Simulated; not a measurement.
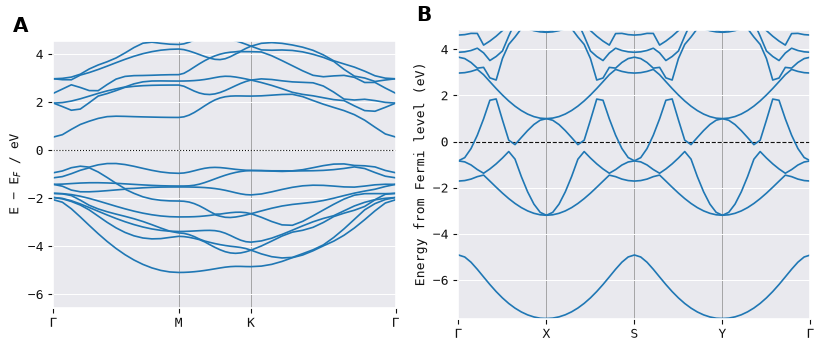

Two computed band structures (energies from the Fermi level, put mid-gap where there is a gap).

Q: Match each plot to its system.
1. Pb (sheet), 2 atoms in the cell; PBE, the program
2. Bi2S3 (sheet), 5 atoms in the cell; PBE, the program

A: A is 2 (Bi2S3: gap 1.1 eV, path Γ–M–K–Γ); B is 1 (Pb: metal, path Γ–X–S–Y–Γ).

Time and hardware: of two timed runs behind this (PBE single point), the shorter needed 3 min of wall time and the longer 4.5 min, on one thread of Intel Xeon at 2.5 GHz (Skylake/Cascade Lake). Shared hosts; development build.
